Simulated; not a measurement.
The calculation's input:

```
crystal:
  periodic: [false, false, false]
  atoms:
    - {symbol: F, position_ang: [-1.251219, -1.751951, 0.323457]}
    - {symbol: Ge, position_ang: [0.279231, -0.961997, 0.133978]}
    - {symbol: C, position_ang: [-0.166258, 0.973354, -0.155734]}
    - {symbol: F, position_ang: [-0.911982, 1.164369, -1.249839]}
    - {symbol: F, position_ang: [0.965693, 1.684652, -0.313528]}
    - {symbol: F, position_ang: [-0.827687, 1.502571, 0.879655]}
    - {symbol: H, position_ang: [0.948946, -1.537555, -1.114532]}
    - {symbol: H, position_ang: [1.055274, -1.130543, 1.440844]}
basis:
  gaussian: {orbitals: def2-TZVPP}
hamiltonian: {xc: pbe0, dispersion: d4}
output: {orbitals: {seedname: orbitals}}
```

Run with:

```sh
dft run in.yaml --threads 4 --pin off --events-out ev --progress --plain --max-ram 10444MiB
```

Geometry: PBE0-D4/def2-TZVP.

Computed with RKS PBE0-D4/def2-TZVPP.

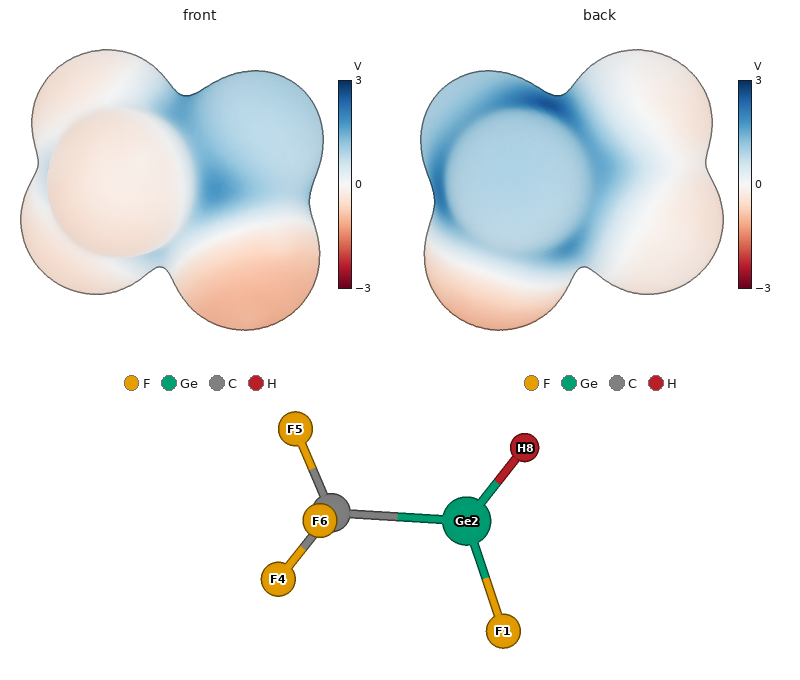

CH₂F₄Ge (SMILES [F][GeH2][C](F)(F)F). The molecular electrostatic potential painted on the density surface at 0.002 e/bohr³, seen from the front and from behind; red is negative and blue positive. The bare structure is drawn below in the same view.

### Where is the surface potential most negative and most positive?

The most negative region (about −1.0 V) lies over F1, the most positive (about +2.4 V) over Ge2.

Timing: a run of the PBE0-D4/def2-TZVPP single point behind this (8 atoms in its input) took 2.8 s on 4 threads of Arm Neoverse V1. The host was shared, so the time is rough. The program was a development build.
